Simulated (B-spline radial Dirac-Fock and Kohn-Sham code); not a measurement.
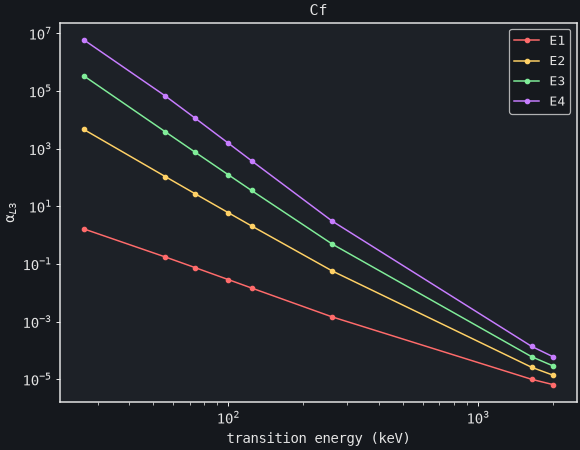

L3-subshell internal conversion coefficients against transition energy, at the marked points and joined by straight lines (also across edges). Species: californium (Z = 98). Computed with a radial B-spline solver: a Dirac–Hartree–Slater potential of the neutral atom, no hole, surface-current nucleus.

Above what energy does an E1 transition emit more photons than L3-subshell conversion electrons?

Between 26.4 and 56.1 keV, where α drops through 1.

How do the multipoles rank at 1640 keV?

E4 (1.37 × 10⁻⁴), E3 (5.99 × 10⁻⁵), E2 (2.58 × 10⁻⁵), E1 (9.87 × 10⁻⁶).
